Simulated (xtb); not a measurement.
**Frequency calculation, with input and output: C3H4Cl2 (charge +1) (part 1 of 2)**

- system: C3H4Cl2, charge +1, multiplicity 2
- method: GFN2-xTB (xtb 6.7.1 later snapshot)

The geometry was optimised with GFN2-xTB.

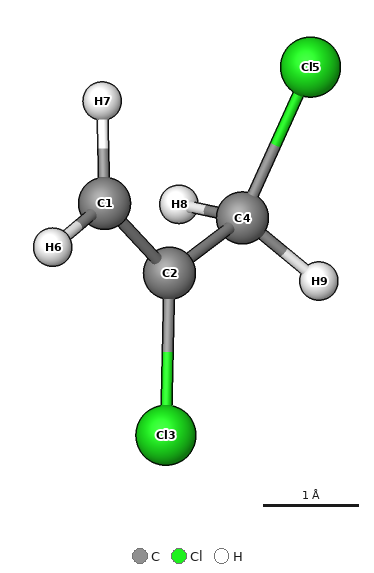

Fig. 1: The structure as given in the input (ball-and-stick view, seen at a tilt; atoms are numbered from 1 in the order of the input).

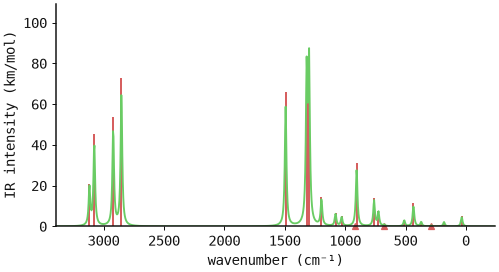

Fig. 2: Harmonic infrared spectrum, unscaled: sticks (degenerate modes added up, dark ones marked on the axis) with a Lorentzian envelope of 16 cm⁻¹ full width, scaled to the tallest stick. 21 modes from 35 to 3117 cm⁻¹, none imaginary. The strongest line is at 1299 cm⁻¹ (88 km/mol).

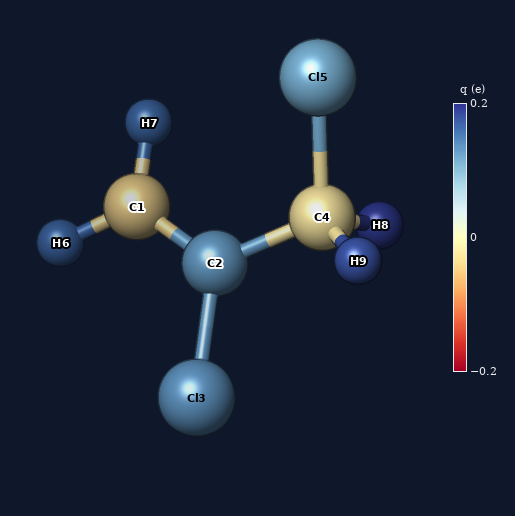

Fig. 3: Mulliken charges, as the colour of each atom (ball-and-stick view, seen at a tilt; atoms are numbered from 1 in the order of the input). By element: C −0.04 to +0.13, Cl +0.11 to +0.13 and H +0.16 to +0.19 e.

The input and output of the run follow.

## The input (input.xyz)
```
9

C     -0.09958100     0.94100100     1.03915900
C      0.25289800    -0.22309800     0.44727100
Cl     1.08758700    -1.41888000     1.33623600
C     -0.09282600    -0.58449500    -0.95890000
Cl    -0.17217900     0.80564000    -2.06169700
H      0.16808100     1.16295700     2.06069300
H     -0.66900300     1.68710300     0.50535800
H     -1.08531800    -1.06015100    -0.98483700
H      0.61034900    -1.31008700    -1.38328300
```

## File input.inp
```
$symmetry
   desy=0.001
$end
```

Launch command:
```bash
xtb input.xyz --input input.inp --gfn 2 --hess -c 1 -u 1 > run.log
```

## The program's output
```
* xtb version 6.7.1
   ID    Z sym.   atoms
    1    6 C      1, 2, 4
    2   17 Cl     3, 5
    3    1 H      6-9

           -------------------------------------------------
          |                Calculation Setup                |
           -------------------------------------------------

          program call               : xtb input.xyz --input input.inp --gfn 2 --hess -c 1 -u 1
          coordinate file            : input.xyz
          omp threads                :                     1

           -------------------------------------------------
          |                 G F N 2 - x T B                 |
           -------------------------------------------------

      * Hamiltonian:
        H0-scaling (s, p, d)           1.850000    2.230000    2.230000
        zeta-weighting                 0.500000
      * Dispersion:
        s8                             2.700000
        a1                             0.520000
        a2                             5.000000
        s9                             5.000000
      * Repulsion:
        kExp                           1.500000    1.000000
        rExp                           1.000000
      * Coulomb:
        alpha                          2.000000
        third order                    shell-resolved
        anisotropic                    true
        a3                             3.000000
        a5                             4.000000
        cn-shift                       1.200000
        cn-exp                         4.000000
        max-rad                        5.000000

          ...................................................
          :                      SETUP                      :
          :.................................................:
          :  # basis functions                  36          :
          :  # atomic orbitals                  34          :
          :  # shells                           16          :
          :  # electrons                        29          :
          :  max. iterations                   250          :
          :  Hamiltonian                  GFN2-xTB          :
          :  restarted?                      false          :
          :  GBSA solvation                  false          :
          :  PC potential                    false          :
          :  electronic temp.          300.0000000     K    :
          :  accuracy                    1.0000000          :
          :  -> integral cutoff          0.2500000E+02      :
          :  -> integral neglect         0.1000000E-07      :
          :  -> SCF convergence          0.1000000E-05 Eh   :
          :  -> wf. convergence          0.1000000E-03 e    :
          :  Broyden damping             0.4000000          :
          :  net charge                          1          :
          :  unpaired electrons                  1          :
          ...................................................

 iter      E             dE          RMSdq      gap      omega  full diag
   1    -17.1303469 -0.171303E+02  0.437E+00    4.20       0.0  T
   2    -17.1340898 -0.374294E-02  0.358E+00    4.38       1.0  T
   3    -17.0709027  0.631871E-01  0.379E+00    3.91       1.0  T
   4    -17.1168861 -0.459834E-01  0.313E+00    4.22       1.0  T
   5    -17.1419265 -0.250404E-01  0.155E+00    4.33       1.0  T
   6    -17.1522809 -0.103544E-01  0.649E-01    4.24       1.0  T
   7    -17.1517851  0.495787E-03  0.667E-01    4.27       1.0  T
   8    -17.1533869 -0.160175E-02  0.277E-01    4.23       1.0  T
   9    -17.1535587 -0.171840E-03  0.211E-01    4.25       1.0  T
  10    -17.1517414  0.181730E-02  0.625E-01    4.22       1.0  T
  11    -17.1536038 -0.186244E-02  0.186E-01    4.25       1.0  T
  12    -17.1537571 -0.153220E-03  0.790E-02    4.25       1.0  T
  13    -17.1537757 -0.186831E-04  0.523E-02    4.24       1.0  T
  14    -17.1537891 -0.133277E-04  0.835E-03    4.24       4.0  T
  15    -17.1537836  0.547550E-05  0.340E-02    4.24       1.0  T
  16    -17.1537891 -0.546926E-05  0.848E-03    4.24       3.9  T
  17    -17.1537894 -0.332250E-06  0.243E-03    4.24      13.7  T
  18    -17.1537894 -0.134904E-07  0.182E-03    4.24      18.3  T
  19    -17.1537894  0.219879E-08  0.195E-03    4.24      17.1  T
  20    -17.1537894 -0.171788E-07  0.604E-04    4.24      55.2  T
  21    -17.1537894 -0.181799E-08  0.839E-05    4.24     397.4  T

   *** convergence criteria satisfied after 21 iterations ***

         #    Occupation            Energy/Eh            Energy/eV
      -------------------------------------------------------------
         1        2.0000           -1.2579207             -34.2298
       ...           ...                  ...                  ...
         9        2.0000           -0.7016203             -19.0921
        10        2.0000           -0.6854713             -18.6526
        11        2.0000           -0.6762175             -18.4008
        12        2.0000           -0.6437635             -17.5177
        13        1.9997           -0.6296551             -17.1338
        14        1.9724           -0.6254522             -17.0194
        15        1.0280           -0.6186972             -16.8356 (HOMO)
        16                         -0.4627446             -12.5919 (LUMO)
        17                         -0.3737763             -10.1710
        18                         -0.3296160              -8.9693
        19                         -0.2135144              -5.8100
        20                         -0.2015457              -5.4843
       ...                                ...                  ...
        34                          0.2897090               7.8834
      -------------------------------------------------------------
                  HL-Gap            0.1559526 Eh            4.2437 eV
             Fermi-level           -0.5813948 Eh          -15.8206 eV

 SCC (total)                   0 d,  0 h,  0 min,  0.008 sec
 SCC setup                      ...        0 min,  0.000 sec (  0.986%)
 Dispersion                     ...        0 min,  0.000 sec (  0.474%)
 classical contributions        ...        0 min,  0.000 sec (  0.093%)
 integral evaluation            ...        0 min,  0.001 sec ( 10.088%)
 iterations                     ...        0 min,  0.005 sec ( 69.557%)
 molecular gradient             ...        0 min,  0.001 sec ( 17.279%)
 printout                       ...        0 min,  0.000 sec (  1.354%)

         :::::::::::::::::::::::::::::::::::::::::::::::::::::
         ::                     SUMMARY                     ::
         :::::::::::::::::::::::::::::::::::::::::::::::::::::
         :: total energy             -17.015305291298 Eh    ::
         :: gradient norm              0.000096985422 Eh/a0 ::
         :: HOMO-LUMO gap              4.243686868323 eV    ::
         ::.................................................::
         :: SCC energy               -17.153785233905 Eh    ::
         :: -> isotropic ES            0.106415635497 Eh    ::
         :: -> anisotropic ES         -0.019038866499 Eh    ::
         :: -> anisotropic XC          0.004853013305 Eh    ::
         :: -> dispersion             -0.005432222196 Eh    ::
         :: repulsion energy           0.138479942607 Eh    ::
         :: add. restraining           0.000000000000 Eh    ::
         :: total charge               1.000000000000 e     ::
         :::::::::::::::::::::::::::::::::::::::::::::::::::::

           -------------------------------------------------
          |                Numerical Hessian                |
           -------------------------------------------------
step length          :   0.00500
SCC accuracy         :   0.30000
Hessian scale factor :   1.00000
frozen atoms in %    :   0.00000    0
RMS gradient         :   0.00010
estimated CPU  time      0.00 min

writing file <hessian>, containing the non-mass-weighted Hessian matrix in atomic units (Eₕ/Bohr²).

 projected vibrational frequencies (cm⁻¹)
eigval :       -0.00    -0.00    -0.00    -0.00     0.00     0.00
eigval :       34.64   181.33   286.68   370.21   434.36   510.60
eigval :      676.88   724.01   760.38   904.67   914.24  1028.77
eigval :     1079.19  1195.93  1298.66  1318.52  1492.65  2852.02
eigval :     2920.14  3076.86  3116.70
           -------------------------------------------------
          |                Property Printout                |
           -------------------------------------------------

    * Orbital Energies and Occupations
```

Run time: the xtb run behind this (9 atoms in its input) took 0.28 s on one thread of Arm Neoverse V1. The host was shared, so the time is rough.
